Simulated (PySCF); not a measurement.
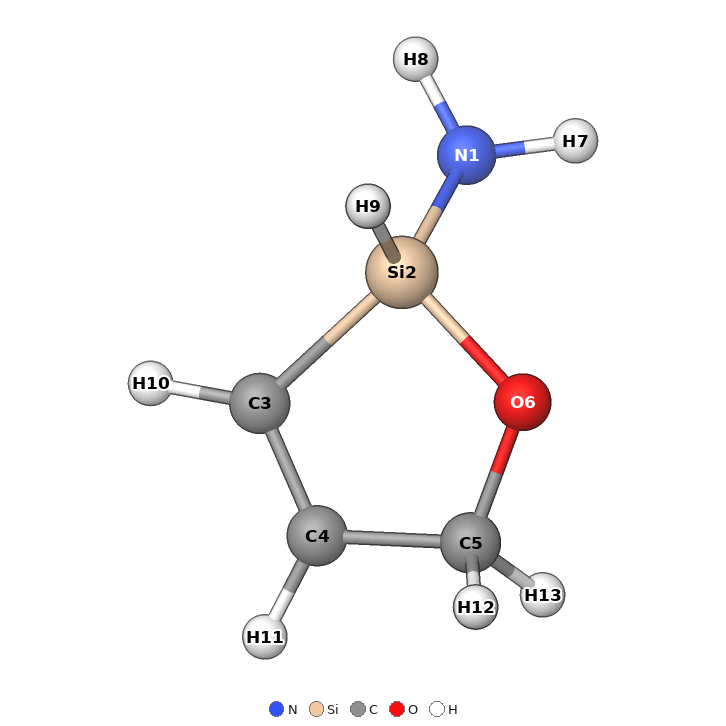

The geometry was computed by an optimisation with GFN2-xTB. No frequency run is at hand to confirm it as a minimum. Electric field gradients from the ground-state density, B3LYP/pcJ-1 (PySCF 2.14.0), non-relativistic apart from any core potentials.

Give the largest field-gradient component, the quadrupole coupling constant and the asymmetry for 14N at N1 (Q = 20.44 mb), 17O at O6 (Q = −25.6 mb), 2H at H7 (Q = 2.86 mb), 2H at H8 (Q = 2.86 mb), 2H at H9 (Q = 2.86 mb), 2H at H10 (Q = 2.86 mb).

```tsv
atom	V_zz (a.u.)	e²qQ/h (MHz)	η
N1	−0.940	−4.51	0.37
O6	1.718	−10.33	0.40
H7	0.412	0.277	0.16
H8	0.418	0.281	0.17
H9	0.154	0.103	0.02
H10	0.334	0.224	0.02
```

The geometry is semi-empirical. Around Si such bond lengths and angles can be off by a tenth of an ångström or more and by several degrees, and values that hang on the shape move with them.

Cost: the B3LYP/pcJ-1 indirect spin-spin coupling run behind this (13 atoms in its input) took 80 s on one thread of Arm Neoverse N1, with a peak memory of 0.92 GiB. The host was shared, so the time is rough.
